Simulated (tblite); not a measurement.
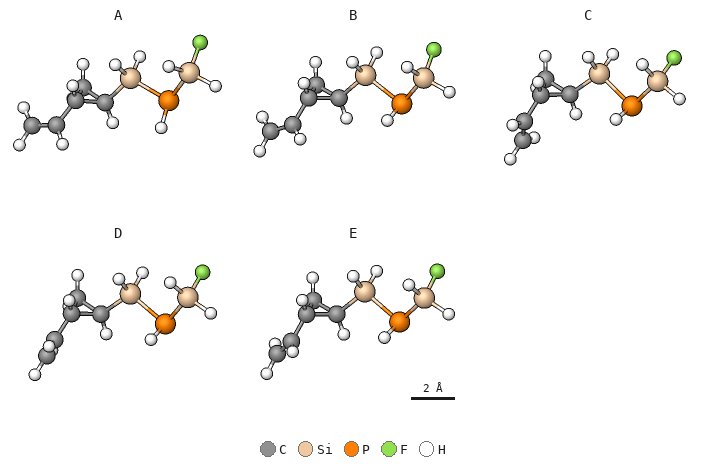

5 geometries from one relaxation of C$_{5}$H$_{12}$FPSi$_{2}$, in shuffled order. Style: ball-and-stick. Shown at a tilt.

These are results of GFN2-xTB geometry optimisation, gas phase in tblite 0.8.0, not measurements. 

Order the frames from highest to lowest energy.

A, B, E, D, C. They are steps 0, 66, 109, 125, 171, at +19.0 kcal/mol, +1.58 kcal/mol, +0.98 kcal/mol, +0.60 kcal/mol relative to the last. Over 171 geometry steps the energy falls by 19.0 kcal/mol. An H atom moves most after the best rigid fit: 2.43 Å. Largest moves by element: H 2.43 Å, C 1.21 Å, F 0.82 Å, Si 0.46 Å, P 0.43 Å. Some distances before and after: F–Si 1.688 → 1.610 Å, H–P 1.459 → 1.382 Å, C–H 1.121 → 1.083 Å, H–Si 1.491 → 1.456 Å. Bond angles that change, for instance: Si–P–H 111.2° → 94.9°, Si–P–H 110.4° → 96.6°, P–Si–H 108.2° → 117.6°. Groups turn about C–C by about 85°.

Time and hardware: the GFN2-xTB geometry optimisation behind this (21 atoms in its input) took 2 s of wall time on one thread of Arm Neoverse V1, with a peak memory of 0.18 GiB. The host was shared, so the time is rough.
